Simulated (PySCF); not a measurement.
## Spin–spin coupling calculation of C3H5F3O

The run: spin–spin coupling calculation of C3H5F3O (CF3CH(OH)CH3). Method and program: B3LYP/6-31G* H:pcJ-1 F:pcJ-1 indirect spin-spin coupling, non-relativistic, gas phase (PySCF 2.14.0).

The geometry comes from this level: GFN2-xTB.

Figures and captions count atoms from 1; the log counts them from 0 in places.

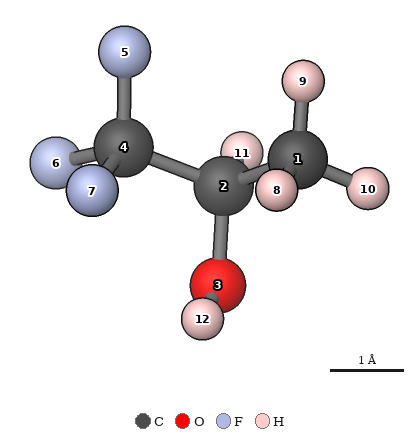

Fig. 1: The structure as given in the input (ball-and-stick view, seen at a tilt; atoms are numbered from 1 in the order of the input).

## Input file
```
{"job": {"xc": "B3LYP", "basis": {"default": "6-31G*", "H": "pcJ-1", "F": "pcJ-1"}, "nuclei": ["H", "F", "P", "Si", "B"], "kind": "j"}, "charge": 0, "multiplicity": 1}
C     -1.266204    -0.409543    -0.102017
C     -0.020460     0.415381    -0.418270
O     -0.051227     1.696970     0.136656
C      1.227715    -0.334809     0.078962
F      1.311609    -1.573796    -0.426075
F      2.365341     0.290529    -0.235333
F      1.214366    -0.461831     1.418559
H     -1.340039    -0.584612     0.970366
H     -1.227219    -1.366798    -0.614084
H     -2.146179     0.135752    -0.431489
H      0.094990     0.557788    -1.498234
H     -0.161496     1.634282     1.094932
```

The first line tells a small driver script what to run in PySCF; the rest is the geometry in Å.

Machine: 1 CPU thread, shared host.

Command:
```bash
OMP_NUM_THREADS=1 python <driver script> task.json out
```

## Log
```
coarse grid: 10704 points
cycle   1  E = -491.8966864402  dE =  1.012e+00  |g| = 1.106e+00  |ddm| = 2.906e+00
cycle   2  E = -491.6079488207  dE =  2.887e-01  |g| = 1.752e+00  |ddm| = 1.660e+00
cycle   3  E = -492.1023764536  dE = -4.944e-01  |g| = 9.069e-02  |ddm| = 1.081e+00
cycle   4  E = -492.1036934925  dE = -1.317e-03  |g| = 5.331e-02  |ddm| = 1.116e-01
cycle   5  E = -492.1043406076  dE = -6.471e-04  |g| = 9.768e-03  |ddm| = 4.402e-02
cycle   6  E = -492.1043553366  dE = -1.473e-05  |g| = 3.758e-03  |ddm| = 7.868e-03
cycle   7  E = -492.1043575224  dE = -2.186e-06  |g| = 5.812e-04  |ddm| = 2.500e-03
final grid: 106504 points
cycle   8  E = -492.0983313937  dE = -1.333e-04  |g| = 7.654e-03  |ddm| = 1.853e-02
cycle   9  E = -492.0983229768  dE =  8.417e-06  |g| = 1.046e-02  |ddm| = 1.141e-02
cycle  10  E = -492.0983419972  dE = -1.902e-05  |g| = 7.204e-04  |ddm| = 6.451e-03
cycle  11  E = -492.0983420629  dE = -6.570e-08  |g| = 3.585e-04  |ddm| = 6.503e-04
cycle  12  E = -492.0983420890  dE = -2.615e-08  |g| = 3.826e-05  |ddm| = 2.506e-04
cycle  13  E = -492.0983420893  dE = -2.051e-10  |g| = 1.867e-05  |ddm| = 3.632e-05
```

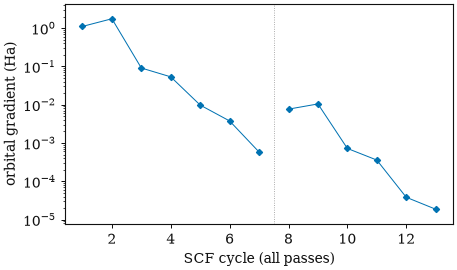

Fig. 2: Convergence of the self-consistent field: orbital gradient against the SCF cycle. The dotted line marks the change from a coarse to the final integration grid. The first 7 cycles use a coarse grid, the final grid takes over at cycle 8, and the field converges after 13 cycles in all.

```
converged SCF energy = -492.0983420893

Indirect spin-spin couplings (Hz)
  i      j    bonds     total        FC       PSO       DSO        SD
  4 F    5 F    2     66.255    37.021   -22.548    -0.306    52.088
  4 F    6 F    2     81.144    42.020   -14.250    -0.225    53.598
  4 F    8 H    4      5.025     5.352    -1.555     1.441    -0.213
  4 F    9 H    4      0.843     1.192     0.967    -1.210    -0.106
  4 F   10 H    3     -2.571    -2.854     0.554     0.139    -0.410
  4 F   11 H    4     -1.892    -1.034     0.860    -1.592    -0.127
  5 F    6 F    2     60.384    40.440   -31.196    -0.230    51.370
  5 F    7 H    4     -1.339    -0.820     0.948    -1.432    -0.034
  5 F    8 H    4     -1.791    -1.139     0.740    -1.319    -0.073
  5 F    9 H    4      4.257     4.363     1.230    -1.491     0.155
  5 F   10 H    3      2.126     1.510     0.695     0.348    -0.427
  6 F    7 H    4      2.238     1.989    -0.985     1.452    -0.217
  6 F    8 H    4      0.688     0.406     0.980    -0.458    -0.240
  6 F   10 H    3     14.713    15.351     1.333    -2.052     0.080
  6 F   11 H    4     -0.159    -0.283    -1.320     1.790    -0.345
  7 H    8 H    2    -14.633   -14.207     1.718    -2.144         -
  7 H    9 H    2    -13.594   -13.151     1.866    -2.309         -
  7 H   10 H    3     12.812    13.734     1.667    -2.590         -
  7 H   11 H    4      0.458    -0.061    -1.334     1.853         -
  8 H    9 H    2    -14.929   -14.430     1.938    -2.437         -
  8 H   10 H    3      2.734     2.723    -0.036     0.047         -
  8 H   11 H    4     -1.515    -0.914     1.214    -1.815         -
  9 H   10 H    3      4.183     4.246     0.145    -0.209         -
  9 H   11 H    4     -0.451    -0.251     0.293    -0.493         -
 10 H   11 H    3     16.253    17.600     2.914    -4.261         -
```

## Summary

- outcome: converged
- total energy: −492.098342 hartree
- HOMO: −8.13 eV
- LUMO: 1.00 eV
- dipole moment: 2.10 D
- wall time: 23 s
- peak memory: 0.79 GiB

Hardware: one thread of Intel Xeon Platinum 8375C. The machine was shared with other jobs.
